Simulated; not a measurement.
# Niobium, beta-Sn type under RPBE: ground state and equation of state

Aim: take niobium in the beta-Sn type structure, relax it, solve it on a dense k-mesh, then scale the cell to 7 volumes from 88 to 112 % of the relaxed one and try a fit of the equation of state. Spin polarisation is left out. The k-meshes are 13×13×9 for the relaxation; 21×21×11 for the dense run; 15×15×7 for the volumes.

Program: an electronic-structure code. Level of theory: DFT RPBE, plane waves (420 eV) with PAW, scalar-relativistic; PAW files made under PBE, frozen cores solved again for the functional. These are calculated values, not measurements.

### 1 The structure to begin with

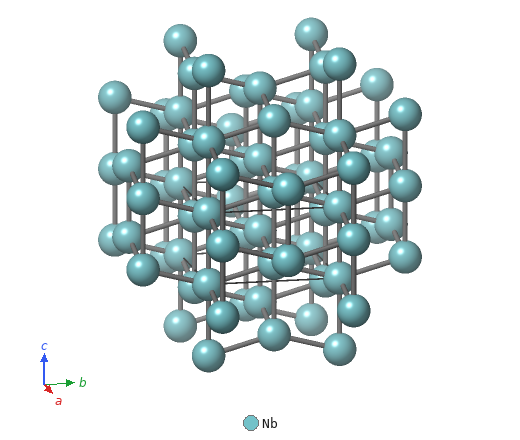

Start, viewed slightly off an axis; niobium teal. 1×1×2 conventional cells are drawn; the run uses a primitive one. Any atoms on the faces are drawn again on the opposite ones, and bonded neighbours outside are added.

As a file:

```cif
data_structure
_symmetry_space_group_name_H-M 'P 1'
_symmetry_Int_Tables_number 1
_cell_length_a 3.9195
_cell_length_b 3.9195
_cell_length_c 3.9195
_cell_angle_alpha 97.454
_cell_angle_beta 97.454
_cell_angle_gamma 137.779
_cell_volume 37.75
loop_
_atom_site_label
_atom_site_type_symbol
_atom_site_fract_x
_atom_site_fract_y
_atom_site_fract_z
_atom_site_occupancy
Nb1 Nb 0.00000 0.00000 0.00000 1
Nb2 Nb 0.75000 0.25000 0.50000 1
```

### 2 Relaxation of the cell

input.yaml reads:

```yaml
crystal:
  lattice:
    - [-2.5855055049, 2.5855055049, 1.4116860057]
    - [2.5855055049, -2.5855055049, 1.4116860057]
    - [2.5855055049, 2.5855055049, -1.4116860057]
  atoms:
    - { symbol: Nb, position: [0.0, 0.0, 0.0] }
    - { symbol: Nb, position: [0.75, 0.25, 0.5] }
hamiltonian:
  xc: rpbe
  pseudopotentials:
    kind: paw
    paw:
      Nb: "pseudopotentials/Nb.paw"
basis:
  ecutwfc: 420
  fft_grid_basis: typed
kpoints:
  mp_grid: { grid: [13, 13, 9], shift: [0, 0, 0] }
magnetization:
  spin_polarized: false
scf:
  occupations: { method: fermi_dirac, width: 0.1 }
relax:
  max_steps: 60
  f_tol: 0.01
  cell: {}
```

Started as:

```sh
$ dft run input.yaml --threads 2 --pin off --max-ram 5120MiB --backend cpu --events-out ev --progress --plain --runs-dir out
```

Output:

```text
Warning: crystal.symmetry: narrowed to the stabiliser of the k-point mesh — unitary ops 16 → 4; excluded 12 operations that carry a point of the 13×13×9 mesh (shift [0, 0, 0]) off the mesh (the run samples exactly the mesh kpoints.mp_grid names, as under crystal.symmetry.detect: false, and its converged state has the mesh's symmetry, not the crystal's; ε∞, the Born charges and the force constants of a linear response (`dielectric:` by the response, `phonons.method: dfpt`) are averaged over those of the crystal's operations that the state keeps within a tolerance, where `mesh_tensors`, `unaveraged_element` or `gamma_mean_max_change_ev_ang2` stands beside them; a row that `dielectric.field_direction` solves alone is averaged likewise, with nothing beside; a Γ-centred mesh of equal divisions is mapped onto itself by every operation and keeps the whole group, as does a half-shifted one under kpoints.further_shifts: images)
Warning: RAYON_NUM_THREADS=2 ignored (pool sized by the plan → 2); use --threads N
Engine: dft, x86_64-unknown-linux-gnu
Pseudopotentials: kind: paw
Pseudopotential: Nb, paw, valence charge 13, recommended cutoff 420 eV (normal), <dir>
Functional definition: RPBE
  parameter kappa = 0.804
  parameter beta = 0.06672455060314922
  exchange = rpbe_x(kappa = kappa, mu = beta*pi^2/3)
  correlation = pbe_c(beta = beta)
Crystal: 2 atoms, lattice volume = 37.748 Å³
Basis set: ecut = 420 eV, 749 PW (Γ), exchange–correlation on 54×54×54 points (8 copies of the dense FFT grid, shifted against one another)
Bands: 17, of which v1, the nominal top of the filled ones, is band 13 counted from 1 (12 counted from 0)
Symmetry: 4 space group operations
k-points: 413 of 1521
Non-local potential: Nb, projectors of the file, l = 0: 3, l = 1: 2, l = 2: 2, l = 3: 1
PAW form: soft (Blöchl's): semilocal exchange-correlation on the pseudo side does not see the compensation charge
PAW frozen core: Nb, regenerated for the run's functional, and the local potential with it (the file was generated under x = pbe(κ = 0.804, μ = 0.2195149727645171), c = pbe(β = 0.06672455060314922))
PAW one-centre angular grid: Nb, 590 points (default); XC on 64 Gauss nodes
Initial density: superposition of atomic densities (neutral atoms: chi_scale 0, normalization atom), corrected by the library's trained network
Initial wavefunctions: pseudopotential atomic-orbital guess
Functional: x = rpbe, c = pbe(β = 0.06672455060314922)
SCF iter   1: F=—  HF=-9117.191141 eV  |F-HF|=—  |Δ(HF+E_count)|=         —  Δρ=4.67e-3  dr2=2.30e-3  ethr=1.77e-3  ⟨swp⟩=5.1  Hψ=30908  notcnv=0
preconditioner: auto → Kerker (q_TF=auto, 2.564 Å⁻¹)  [metal: Δε(μ)=0.002 eV  Ē_g=3.990 eV  σ=0.100 eV  W_gap=0.01  n_scr=16 (ndim 8)  ℏωp=19.1 eV  f_vac=0.000  D(μ)=2.18/eV (n_scr^D=16)]
SCF iter   2: F=—  HF=-9117.191750 eV  |F-HF|=—  |Δ(HF+E_count)|=   6.09e-4  Δρ=2.71e-3  dr2=8.21e-4  ethr=8.83e-6  ⟨swp⟩=1.7  Hψ=11710  notcnv=0
SCF iter   3: F=—  HF=-9117.191989 eV  |F-HF|=—  |Δ(HF+E_count)|=   2.39e-4  Δρ=1.63e-4  dr2=4.29e-6  ethr=3.16e-6  ⟨swp⟩=2.0  Hψ=8626  notcnv=0
SCF iter   4: F=—  HF=-9117.191992 eV  |F-HF|=—  |Δ(HF+E_count)|=   2.74e-6  Δρ=5.75e-5  dr2=5.47e-7  ethr=1.65e-8  ⟨swp⟩=2.5  Hψ=12374  notcnv=0
iter 5 did not close the SCF: its close was put off for the readings that it lacked (scf_convergence_deferred on its scf_iter line)
SCF iter   5: F=-9117.191992 eV  HF=-9117.191992 eV  |F-HF|=3.24e-10  |Δ(HF+E_count)|=   4.56e-7  Δρ=8.74e-6  dr2=1.71e-8  ethr=2.10e-9  ⟨swp⟩=2.0  Hψ=9325  notcnv=0
SCF iter   6: F=-9117.191992 eV  HF=-9117.191992 eV  |F-HF|=3.64e-12  |Δ(HF+E_count)|=   2.12e-9  Δρ=1.59e-6  dr2=6.52e-10  ethr=6.57e-11  ⟨swp⟩=1.1  Hψ=21603  notcnv=0
SCF 1 converged in 6 iterations: F = -9117.191992 eV  dr2 = 6.52e-10
relax step   1: F+E_penalty+E_count = -9117.19199203 eV  Δ(F+E_penalty+E_count) = +0.000e0 eV  max|allowed force component| = 1.934e-3 eV/Å  Δτ_max = 0.0000 Å  P = +5.231 GPa  Ω = 37.748 Å³  (6 SCF iters, dr2 threshold 1.00e-7 eV, accepted)
Crystal: 2 atoms, lattice volume = 41.355 Å³
Basis set: ecut = 420 eV, 813 PW (Γ), exchange–correlation on 54×54×54 points (8 copies of the dense FFT grid, shifted against one another)
Initial density: handed on by an earlier stage of this run
Initial wavefunctions: those handed on with the density
iter 1 solved again at ethr=6.52e-6 eV; its pass at ethr=3.10e-3 eV (dr2=1.69e-3 eV) is discarded
SCF iter   1: F=—  HF=-9117.159371 eV  |F-HF|=—  |Δ(HF+E_count)|=         —  Δρ=3.07e-3  dr2=1.68e-3  ethr=6.52e-6  ⟨swp⟩=2.6  Hψ=50364  notcnv=0
preconditioner: auto → Kerker (q_TF=auto, 2.525 Å⁻¹)  [metal: Δε(μ)=0.004 eV  Ē_g=3.623 eV  σ=0.100 eV  W_gap=0.01  n_scr=16 (ndim 8)  ℏωp=18.3 eV  f_vac=0.000  D(μ)=2.33/eV (n_scr^D=16)]
SCF iter   2: F=—  HF=-9117.160328 eV  |F-HF|=—  |Δ(HF+E_count)|=   9.57e-4  Δρ=1.89e-3  dr2=6.85e-4  ethr=6.46e-6  ⟨swp⟩=1.0  Hψ=7021  notcnv=0
SCF iter   3: F=—  HF=-9117.160815 eV  |F-HF|=—  |Δ(HF+E_count)|=   4.87e-4  Δρ=2.09e-4  dr2=1.53e-5  ethr=2.63e-6  ⟨swp⟩=2.4  Hψ=12578  notcnv=0
SCF iter   4: F=—  HF=-9117.160819 eV  |F-HF|=—  |Δ(HF+E_count)|=   4.30e-6  Δρ=2.61e-5  dr2=2.61e-7  ethr=5.90e-8  ⟨swp⟩=2.1  Hψ=9372  notcnv=0
iter 5 did not close the SCF: its close was put off for the readings that it lacked (scf_convergence_deferred on its scf_iter line)
SCF iter   5: F=-9117.160819 eV  HF=-9117.160819 eV  |F-HF|=1.61e-9  |Δ(HF+E_count)|=   1.28e-8  Δρ=6.34e-6  dr2=1.17e-8  ethr=1.01e-9  ⟨swp⟩=2.0  Hψ=12495  notcnv=0
SCF iter   6: F=-9117.160819 eV  HF=-9117.160819 eV  |F-HF|=2.80e-10  |Δ(HF+E_count)|=  9.53e-10  Δρ=1.56e-6  dr2=5.75e-10  ethr=4.48e-11  ⟨swp⟩=1.1  Hψ=20326  notcnv=0
SCF 2 converged in 6 iterations: F = -9117.160819 eV  dr2 = 5.75e-10
relax step   2: F+E_penalty+E_count = -9117.16081931 eV  Δ(F+E_penalty+E_count) = +3.117e-2 eV  max|allowed force component| = 2.522e-3 eV/Å  Δτ_max = 0.0002 Å  P = -6.874 GPa  Ω = 41.355 Å³  energy of the carried Pulay correction = -7.195e-4 eV  (6 SCF iters, dr2 threshold 2.00e-7 eV, rejected (line search))
Crystal: 2 atoms, lattice volume = 39.222 Å³
Basis set: ecut = 420 eV, 777 PW (Γ), exchange–correlation on 54×54×54 points (8 copies of the dense FFT grid, shifted against one another)
iter 1 solved again at ethr=2.15e-6 eV; its pass at ethr=3.10e-3 eV (dr2=5.59e-4 eV) is discarded
SCF iter   1: F=—  HF=-9117.212850 eV  |F-HF|=—  |Δ(HF+E_count)|=         —  Δρ=1.85e-3  dr2=6.13e-4  ethr=2.15e-6  ⟨swp⟩=2.5  Hψ=49798  notcnv=0
preconditioner: auto → Kerker (q_TF=auto, 2.548 Å⁻¹)  [metal: Δε(μ)=0.003 eV  Ē_g=3.833 eV  σ=0.100 eV  W_gap=0.01  n_scr=16 (ndim 8)  ℏωp=18.7 eV  f_vac=0.000  D(μ)=2.25/eV (n_scr^D=16)]
SCF iter   2: F=—  HF=-9117.213133 eV  |F-HF|=—  |Δ(HF+E_count)|=   2.83e-4  Δρ=1.16e-3  dr2=2.54e-4  ethr=2.15e-6  ⟨swp⟩=1.0  Hψ=7021  notcnv=0
SCF iter   3: F=—  HF=-9117.213275 eV  |F-HF|=—  |Δ(HF+E_count)|=   1.42e-4  Δρ=1.13e-4  dr2=4.37e-6  ethr=9.76e-7  ⟨swp⟩=2.3  Hψ=11747  notcnv=0
SCF iter   4: F=—  HF=-9117.213275 eV  |F-HF|=—  |Δ(HF+E_count)|=   4.36e-7  Δρ=1.06e-5  dr2=2.92e-8  ethr=1.68e-8  ⟨swp⟩=2.0  Hψ=9129  notcnv=0
SCF iter   5: F=—  HF=-9117.213275 eV  |F-HF|=—  |Δ(HF+E_count)|=   5.29e-8  Δρ=3.30e-6  dr2=2.20e-9  ethr=1.12e-10  ⟨swp⟩=2.0  Hψ=12460  notcnv=0
SCF iter   6: F=—  HF=-9117.213275 eV  |F-HF|=—  |Δ(HF+E_count)|=   1.44e-9  Δρ=6.47e-7  dr2=9.47e-11  ethr=8.48e-12  ⟨swp⟩=2.4  Hψ=9888  notcnv=0
SCF iter   7: F=-9117.213275 eV  HF=-9117.213275 eV  |F-HF|=1.82e-12  |Δ(HF+E_count)|=  4.73e-11  Δρ=6.30e-8  dr2=7.88e-13  ethr=1.00e-12  ⟨swp⟩=5.0  Hψ=27592  notcnv=0
SCF 3 converged in 7 iterations: F = -9117.213275 eV  dr2 = 7.88e-13
relax step   3: F+E_penalty+E_count = -9117.21327518 eV  Δ(F+E_penalty+E_count) = -2.128e-2 eV  max|allowed force component| = 1.400e-4 eV/Å  Δτ_max = 0.0001 Å  P = -0.370 GPa  Ω = 39.222 Å³  energy of the carried Pulay correction = -3.025e-4 eV  (7 SCF iters, accepted)
[... from here on, the SCF cycles and remarks between the steps are left out ...]
relax step   4: F+E_penalty+E_count = -9117.21438139 eV  Δ(F+E_penalty+E_count) = -1.106e-3 eV  max|allowed force component| = 1.273e-5 eV/Å  Δτ_max = 0.0000 Å  P = -0.053 GPa  Ω = 39.131 Å³  energy of the carried Pulay correction = -2.845e-4 eV  (6 SCF iters, dr2 threshold 2.00e-7 eV, accepted)
relax step   5: F+E_penalty+E_count = -9117.29057637 eV  Δ(F+E_penalty+E_count) = -7.619e-2 eV  max|allowed force component| = 1.047e-3 eV/Å  Δτ_max = 0.0001 Å  P = -0.552 GPa  Ω = 39.124 Å³  energy of the carried Pulay correction = -2.834e-4 eV  (6 SCF iters, dr2 threshold 2.00e-7 eV, accepted)
relax step   6: F+E_penalty+E_count = -9117.52432198 eV  Δ(F+E_penalty+E_count) = -2.337e-1 eV  max|allowed force component| = 3.026e-3 eV/Å  Δτ_max = 0.0001 Å  P = -1.467 GPa  Ω = 38.919 Å³  energy of the carried Pulay correction = -2.423e-4 eV  (6 SCF iters, dr2 threshold 2.00e-7 eV, accepted)
relax step   7: F+E_penalty+E_count = -9117.77359745 eV  Δ(F+E_penalty+E_count) = -2.493e-1 eV  max|allowed force component| = 6.370e-3 eV/Å  Δτ_max = 0.0001 Å  P = -1.511 GPa  Ω = 38.422 Å³  energy of the carried Pulay correction = -1.411e-4 eV  (6 SCF iters, dr2 threshold 2.00e-7 eV, accepted)
relax step   8: F+E_penalty+E_count = -9117.94044815 eV  Δ(F+E_penalty+E_count) = -1.669e-1 eV  max|allowed force component| = 2.122e-4 eV/Å  Δτ_max = 0.0009 Å  P = +1.442 GPa  Ω = 37.302 Å³  energy of the carried Pulay correction = +9.078e-5 eV  (6 SCF iters, dr2 threshold 2.00e-7 eV, accepted)
relax step   9: F+E_penalty+E_count = -9117.99855582 eV  Δ(F+E_penalty+E_count) = -5.811e-2 eV  max|allowed force component| = 1.213e-3 eV/Å  Δτ_max = 0.0005 Å  P = +0.042 GPa  Ω = 37.418 Å³  energy of the carried Pulay correction = +5.784e-5 eV  (6 SCF iters, dr2 threshold 2.00e-7 eV, accepted)
relax step  10: F+E_penalty+E_count = -9118.02265582 eV  Δ(F+E_penalty+E_count) = -2.410e-2 eV  max|allowed force component| = 4.285e-2 eV/Å  Δτ_max = 0.0188 Å  P = +2.958 GPa  Ω = 36.629 Å³  energy of the carried Pulay correction = +2.257e-4 eV  (6 SCF iters, dr2 threshold 2.00e-7 eV, accepted)
relax step  11: F+E_penalty+E_count = -9118.02531883 eV  Δ(F+E_penalty+E_count) = -2.663e-3 eV  max|allowed force component| = 1.344e-2 eV/Å  Δτ_max = 0.0112 Å  P = -2.438 GPa  Ω = 37.588 Å³  energy of the carried Pulay correction = +1.747e-5 eV  (6 SCF iters, dr2 threshold 2.00e-7 eV, accepted)
relax step  12: F+E_penalty+E_count = -9118.03307912 eV  Δ(F+E_penalty+E_count) = -7.760e-3 eV  max|allowed force component| = 5.769e-3 eV/Å  Δτ_max = 0.0047 Å  P = -0.025 GPa  Ω = 37.172 Å³  energy of the carried Pulay correction = +1.084e-4 eV  (6 SCF iters, dr2 threshold 2.00e-7 eV, accepted)
relax step  13: F+E_penalty+E_count = -9118.03322128 eV  Δ(F+E_penalty+E_count) = -1.422e-4 eV  max|allowed force component| = 4.271e-3 eV/Å  Δτ_max = 0.0002 Å  P = +0.135 GPa  Ω = 37.120 Å³  energy of the carried Pulay correction = +1.193e-4 eV  (6 SCF iters, dr2 threshold 1.32e-7 eV, accepted)
relax step  14: F+E_penalty+E_count = -9118.03324400 eV  Δ(F+E_penalty+E_count) = -2.272e-5 eV  max|allowed force component| = 7.541e-4 eV/Å  Δτ_max = 0.0019 Å  P = -0.025 GPa  Ω = 37.159 Å³  energy of the carried Pulay correction = +1.113e-4 eV  (6 SCF iters, dr2 threshold 7.05e-8 eV, accepted)
relax step  15: F+E_penalty+E_count = -9118.08734963 eV  Δ(F+E_penalty+E_count) = -5.411e-2 eV  max|allowed force component| = 7.412e-4 eV/Å  Δτ_max = 0.0000 Å  P = +1.873 GPa  Ω = 37.159 Å³  stress off target by 5.19e0 GPa  SCF on the basis re-selected at this cell (its energy is not comparable with the rows above)  (7 SCF iters)
relax step  16: F+E_penalty+E_count = -9118.11078253 eV  Δ(F+E_penalty+E_count) = -2.343e-2 eV  max|allowed force component| = 5.529e-4 eV/Å  Δτ_max = 0.0009 Å  P = +0.993 GPa  Ω = 37.361 Å³  energy of the carried Pulay correction = -4.306e-5 eV  (6 SCF iters, dr2 threshold 2.00e-7 eV, accepted)
relax step  17: F+E_penalty+E_count = -9118.11532677 eV  Δ(F+E_penalty+E_count) = -4.544e-3 eV  max|allowed force component| = 1.263e-3 eV/Å  Δτ_max = 0.0001 Å  P = +0.221 GPa  Ω = 37.559 Å³  energy of the carried Pulay correction = -8.562e-5 eV  (6 SCF iters, dr2 threshold 2.00e-7 eV, accepted)
relax step  18: F+E_penalty+E_count = -9118.11561951 eV  Δ(F+E_penalty+E_count) = -2.927e-4 eV  max|allowed force component| = 8.709e-4 eV/Å  Δτ_max = 0.0012 Å  P = -0.087 GPa  Ω = 37.627 Å³  energy of the carried Pulay correction = -1.017e-4 eV  (6 SCF iters, dr2 threshold 2.00e-7 eV, accepted)
relax step  19: F+E_penalty+E_count = -9118.11563352 eV  Δ(F+E_penalty+E_count) = -1.401e-5 eV  max|allowed force component| = 4.551e-4 eV/Å  Δτ_max = 0.0008 Å  P = +0.001 GPa  Ω = 37.606 Å³  energy of the carried Pulay correction = -9.693e-5 eV  (6 SCF iters, dr2 threshold 3.95e-8 eV, accepted)
iter 1 solved again at ethr=2.78e-8 eV; its pass at ethr=3.10e-3 eV (dr2=7.22e-6 eV) is discarded
SCF iter   1: F=—  HF=-9118.115767 eV  |F-HF|=—  |Δ(HF+E_count)|=         —  Δρ=9.77e-5  dr2=4.38e-7  ethr=2.78e-8  ⟨swp⟩=3.0  Hψ=50679  notcnv=0
SCF iter   2: F=—  HF=-9118.115762 eV  |F-HF|=—  |Δ(HF+E_count)|=   5.46e-6  Δρ=4.69e-5  dr2=8.69e-8  ethr=1.68e-9  ⟨swp⟩=2.0  Hψ=12266  notcnv=0
SCF iter   3: F=—  HF=-9118.115762 eV  |F-HF|=—  |Δ(HF+E_count)|=   4.83e-7  Δρ=5.08e-6  dr2=1.62e-9  ethr=3.34e-10  ⟨swp⟩=2.1  Hψ=11343  notcnv=0
SCF iter   4: F=—  HF=-9118.115762 eV  |F-HF|=—  |Δ(HF+E_count)|=   6.41e-9  Δρ=9.22e-7  dr2=8.39e-11  ethr=6.23e-12  ⟨swp⟩=2.0  Hψ=11637  notcnv=0
iter 5 did not close the SCF: its close was put off for the readings that it lacked (scf_convergence_deferred on its scf_iter line)
SCF iter   5: F=-9118.115762 eV  HF=-9118.115762 eV  |F-HF|=3.64e-12  |Δ(HF+E_count)|=  1.36e-10  Δρ=9.66e-8  dr2=2.55e-12  ethr=1.00e-12  ⟨swp⟩=2.0  Hψ=11309  notcnv=0
SCF iter   6: F=-9118.115762 eV  HF=-9118.115762 eV  |F-HF|=0.00e0  |Δ(HF+E_count)|=    0.00e0  Δρ=1.95e-8  dr2=3.11e-14  ethr=1.00e-12  ⟨swp⟩=3.0  Hψ=26776  notcnv=0
SCF 20 converged in 6 iterations: F = -9118.115762 eV  dr2 = 3.11e-14
relax step  20: F+E_penalty+E_count = -9118.11576224 eV  Δ(F+E_penalty+E_count) = -1.287e-4 eV  max|allowed force component| = 4.550e-4 eV/Å  Δτ_max = 0.0000 Å  P = +0.001 GPa  Ω = 37.606 Å³  stress off target by 5.08e-3 GPa  SCF on the basis re-selected at this cell (its energy is not comparable with the rows above)  (6 SCF iters)
basis re-selected at this cell: Δ(F+E_penalty+E_count) = -1.287e-4 eV, ΔP = -0.000 GPa vs the last step (what re-selecting the basis moved, of the pressure what is left beyond the Pulay correction that the steps carried, after the strain that the cell walked since its last selection, with what the two solves' SCF thresholds leave and, on support functions, any second-order correction that the steps lacked; it is no measure of the basis error at this ecutwfc). This SCF's stress stands 5.08e-3 GPa from its target on what of the cell is left free (relax.cell.stress_tol is 5.00e-2 GPa) and its largest allowed force component is 4.55e-4 eV/Å (relax.f_tol is 1.00e-2 eV/Å): within both
SCF converged after 6 iterations
Free energy (F): -9118.115762 eV
Harris-Foulkes:  -9118.115762 eV  (|F-HF|=0.00e0)
Internal energy: -9118.037938 eV  (E = F + TS)
E sigma→0 (E₀):  -9118.076850 eV
Entropy (-TS):   -0.077824 eV (-38.912 meV/atom)
Fermi energy:    17.182208 eV
--- Per-component energies (eV) ---
  E_band       = -156.088732
  E_kinetic    = 787.945447
  E_local      = -1443.478062  (includes V_loc(G=0)·N_el)
  E_nonlocal   = 237.873576
  E_hartree    = 450.131572
  E_xc         = -351.029655
  E_vxc        = -425.140471  (∫ρ·V_xc dr)
  E_paw        = -6159.945084  (= ΣΔE_a)
  E_vpaw       = -213.552378  (= ΣTr[D̂ρ^β])
  E_aug_tail   = 0.000015  (compensation charges beyond the density's cutoff)
  E_ewald      = -2639.363892
  E_core_change = -0.171857  (= ΣΔE_core)
  E_smearing   = -0.077824  (= −TS)
  E_closure    = 0.000000  (closes the sum)
  Σ components = -9118.115762   (vs F -9118.115762, Δ=0.00e0)
--- Forces (eV/Å), atoms counted from 1 ---
  atom   1  Nb     0.00045500    -0.00045500     0.00000000
  atom   2  Nb    -0.00045500     0.00045500    -0.00000000
  max |Σ_I F_I| component: 0.00e0 eV/Å
--- Stress (GPa, compression-positive) ---
        0.000060       0.003075      -0.001271
        0.003075       0.000060      -0.001271
       -0.001271      -0.001271       0.003424
  P = ⅓ Tr σ = 0.0012 GPa (0.012 kbar)
--- Relaxed structure (18 steps of the walk, 17 accepted, 2 SCFs on fresh bases) ---
  F+E_penalty+E_count = -9118.11576224 eV   max|allowed force component| = 4.550e-4 eV/Å   (the final SCF, on the basis selected at the relaxed cell)
  cell:  # Å, volume = 37.6062 Å³
    - [-1.9239536979498646, 1.9240219276280404, 1.3897171416082401]
    - [1.9240219276280404, -1.9239536979498646, 1.3897171416082401]
    - [3.5161400686287707, 3.5161400686287707, -1.3895921788277006]
  atoms:
    - { symbol: Nb, position: [0.0001456205380966016, -0.0001456205380966016, 1.3859836958736732e-28] }
    - { symbol: Nb, position: [0.7498543794619033, 0.25014562053809664, 0.4999999999999999] }
```

Wall time 63 s (2 threads of Intel Xeon 6975P-C (Granite Rapids), shared host); peak memory 0.58 GiB.

Relaxation path:

```csv
step,energy change (meV/atom),largest force (eV/Å),pressure (GPa),volume (Å³/atom),accepted
1,0.00,0.0019,5.23,18.874,yes
2,15.59,0.0025,-6.87,20.677,no
3,-10.64,0.0001,-0.37,19.611,yes
4,-11.19,0.0000,-0.05,19.566,yes
5,-49.29,0.0010,-0.55,19.562,yes
6,-166.16,0.0030,-1.47,19.460,yes
7,-290.80,0.0064,-1.51,19.211,yes
8,-374.23,0.0002,1.44,18.651,yes
9,-403.28,0.0012,0.04,18.709,yes
10,-415.33,0.0429,2.96,18.315,yes
11,-416.66,0.0134,-2.44,18.794,yes
12,-420.54,0.0058,-0.02,18.586,yes
13,-420.61,0.0043,0.13,18.560,yes
14,-420.63,0.0008,-0.02,18.579,yes
15,-447.68,0.0007,1.87,18.579,yes
16,-459.40,0.0006,0.99,18.681,yes
17,-461.67,0.0013,0.22,18.779,yes
18,-461.81,0.0009,-0.09,18.814,yes
19,-461.82,0.0005,0.00,18.803,yes
20,-461.89,0.0005,0.00,18.803,yes
```

Steps that repeat a cell are solved on a basis chosen anew, so their changes of energy are no gain of the relaxation.

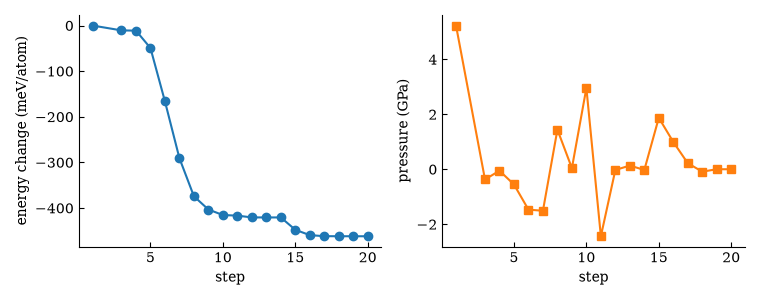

Energy and pressure over the accepted steps.

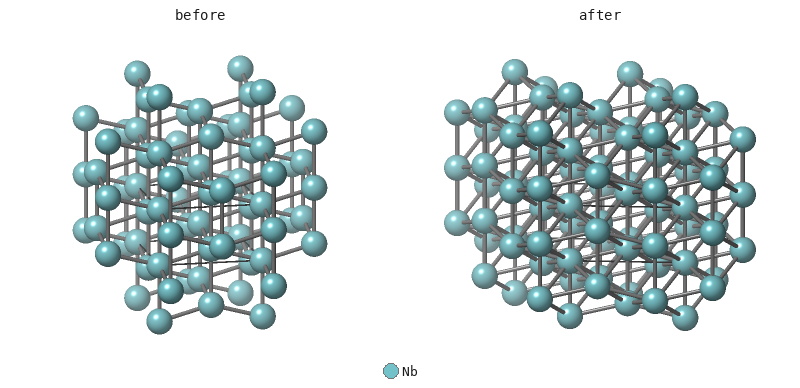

Before and after, at one scale. The cells drawn are those of the first picture.

Changes in the cell that was computed:

|  | before | after | change |
| --- | --- | --- | --- |
| a (Å) | 3.920 | 3.055 | -22.0 % |
| b (Å) | 3.920 | 3.055 | -22.0 % |
| c (Å) | 3.920 | 5.163 | +31.7 % |
| α (°) | 97.45 | 97.03 | -0.4 % |
| β (°) | 97.45 | 97.03 | -0.4 % |
| γ (°) | 137.78 | 125.89 | -8.6 % |
| volume (Å³/atom) | 18.874 | 18.803 | -0.4 % |
| shortest distance (Å) | 2.680 | 2.779 | +3.7 % |
| space group (spins left aside) | I4_1/amd | Fddd | changed |

(Continued in part 2 of 2.)
